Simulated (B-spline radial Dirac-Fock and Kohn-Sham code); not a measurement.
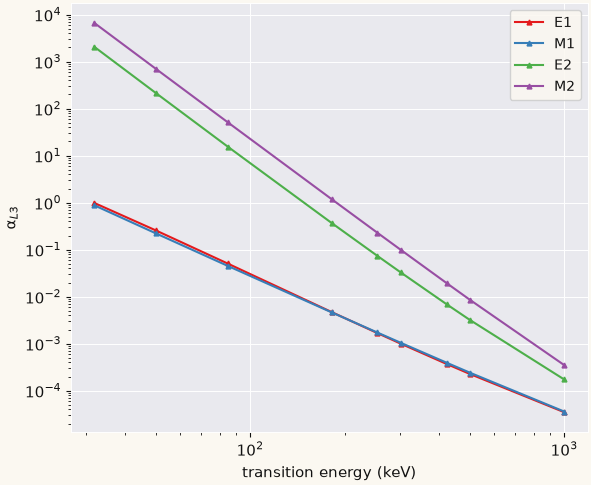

L3-subshell internal conversion coefficients against transition energy, at the marked points and joined by straight lines (also across edges). The figure is for fermium (Z = 100). Computed with a B-spline radial atomic code: a Dirac–Hartree–Slater potential of the neutral atom, no hole, surface-current nucleus.

**How do the multipoles rank at 423 keV?**

M2 (0.0194), E2 (0.00687), M1 (3.93 × 10⁻⁴), E1 (3.70 × 10⁻⁴).
